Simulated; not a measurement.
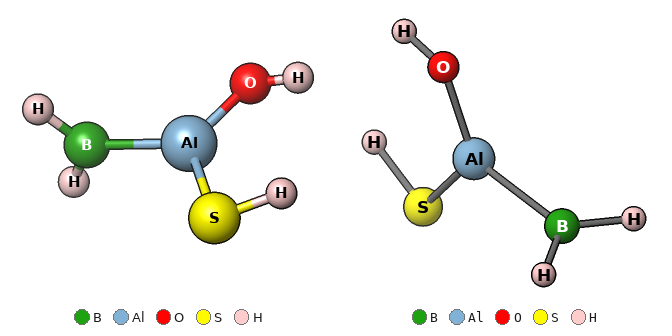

The same structure drawn twice, from different directions.

Description:

It has 8 atoms: 1 aluminium, 1 boron, 4 hydrogen, 1 oxygen and 1 sulfur (AlBH4OS). Its SMILES string is `[BH2][Al]([OH])[SH]`. Among its groups: B–H bond. This geometry has Cs symmetry. Coordination: 1 B trigonal planar; 1 Al trigonal planar; 1 O bent; 1 S bent.

The parts below concern this one geometry. Atoms keep their numbers from picture to picture. The computed structure is the end point of a PBE0-D4/def2-TZVP optimisation. No frequency run is at hand to confirm it as a minimum.

## Shape

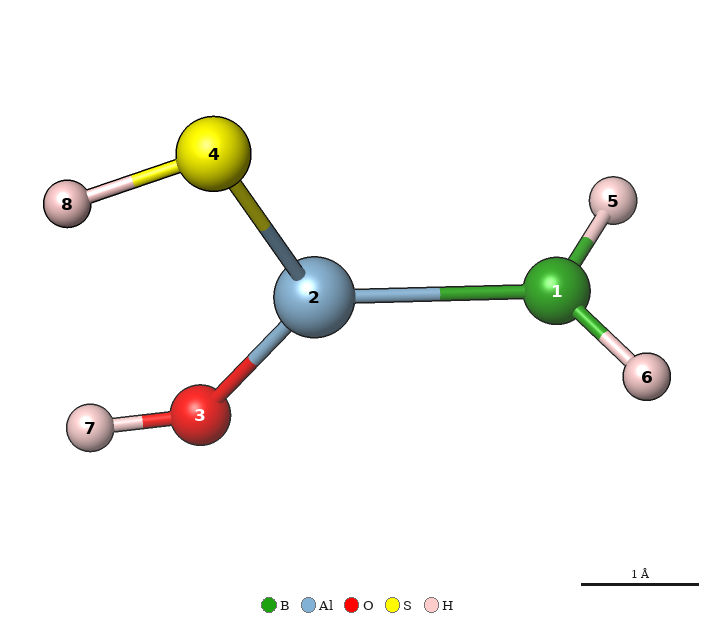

Atoms carry their numbers in the input. No frequency run is at hand to confirm it as a minimum.

Give these bond angles: Al2–B1–H5, H5–B1–H6, B1–Al2–O3, B1–Al2–S4, O3–Al2–S4, Al2–O3–H7, Al2–S4–H8.

| angle | degrees |
| --- | --- |
| Al2–B1–H5 | 122.3 |
| H5–B1–H6 | 115.3 |
| B1–Al2–O3 | 118.6 |
| B1–Al2–S4 | 120.5 |
| O3–Al2–S4 | 120.9 |
| Al2–O3–H7 | 126.3 |
| Al2–S4–H8 | 94.3 |

## Dipole moment

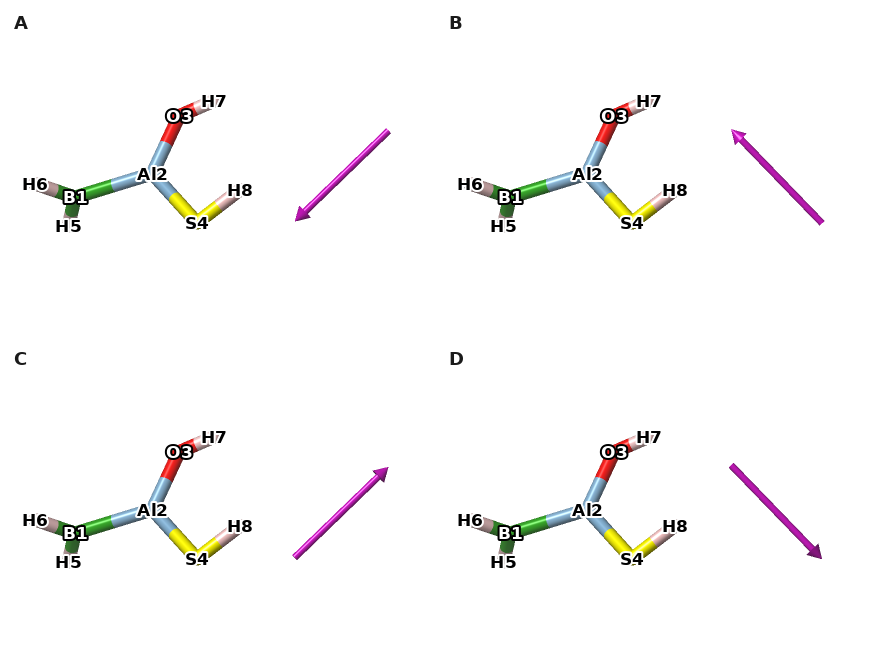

The same molecule four times, each with an arrow. No frequency run is at hand to confirm it as a minimum. Method: RKS PBE0-D4/def2-TZVP.

Which arrow points along the dipole moment, from the negative to the positive end?

Answer. C. The dipole moment is 1.14 D; it points from the side of H5, H6 to the side of H7 (the outermost atoms at the two ends).

## Electronic properties

No frequency run is at hand to confirm it as a minimum. Method: RKS PBE0-D4/def2-TZVPP.

What is the HOMO energy (Kohn–Sham orbital)?

Answer. −7.63 eV.

Give the dispersion correction at this level.

Answer. −12.3 kJ/mol.

Estimate the LUMO energy (Kohn–Sham orbital).

Answer. −2.53 eV.

## Charges

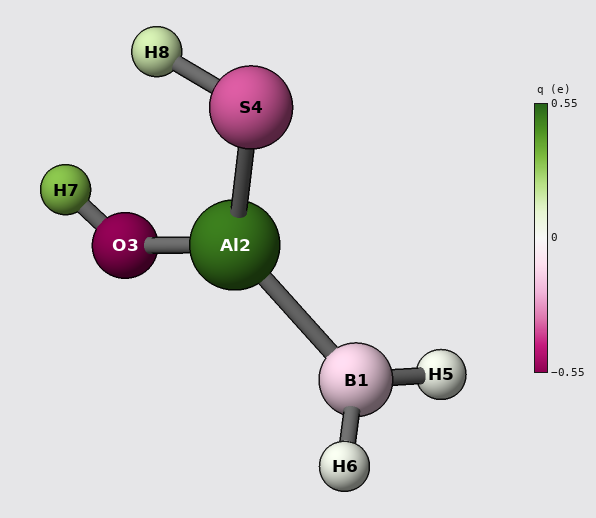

Atoms are coloured by their Mulliken charges. No frequency run is at hand to confirm it as a minimum. Level of theory: RKS PBE0-D4/def2-TZVP.

Give the Mulliken charges atom by atom.

```
atom  value (e)
  B1      −0.13
 Al2       0.49
  O3      −0.54
  S4      −0.36
  H5       0.04
  H6       0.04
  H7       0.31
  H8       0.16
```

Mulliken values depend strongly on the basis set and can even reverse the polarity of a bond.

Wall-clock times with 8 atoms in the input: PBE0-D4/def2-TZVPP, 5.5 s; PBE0-D4/def2-TZVP relaxation, 72 s. They ran on 2 threads of Arm Neoverse V1. Launch command: `dft run in.yaml --threads 2 --pin off --events-out ev --progress --plain --max-ram 4352MiB`. The times give a sense of scale, and aren't a controlled comparison. The hosts were shared, and the program was a development build.
